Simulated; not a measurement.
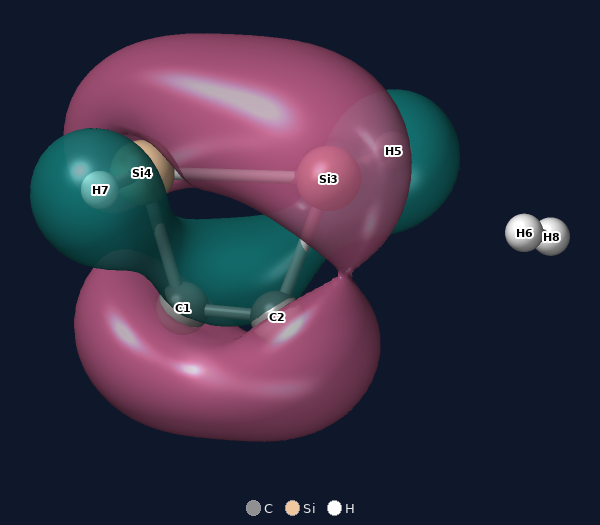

*C2H4Si2. The HOMO−1 at ±0.08 Å⁻³ᐟ² (teal and pink are the two phases), seen from one side.*

Geometry: PBE0-D4/def2-TZVP; at this geometry the atoms fall into two loosely joined parts.

These are results of RKS PBE0-D4/def2-TZVPP, not measurements.

```xyz
8

C     0.9467   -1.4665    0.0108
C     0.9545   -0.4668    0.7971
Si   -0.0705    0.8330   -0.0412
Si   -0.7529   -1.2570   -0.8167
H     0.8155    1.7621   -0.8220
H     0.1188    2.7190    1.9827
H    -1.7822   -1.8960    0.0818
H     0.7268    3.0330    1.6767
```

Question: What is the character of this orbital?

Answer: Its weight (Hirshfeld) is mainly on C1 (about 25 %), Si3 (about 25 %), C2 (about 20 %) and Si4 (about 20 %). Its energy is −7.88 eV.

Cost: the PBE0-D4/def2-TZVPP run behind this (8 atoms in its input) took 3.7 s of wall time on 2 threads of Arm Neoverse V2. The host was shared with other jobs. The program was a development build.
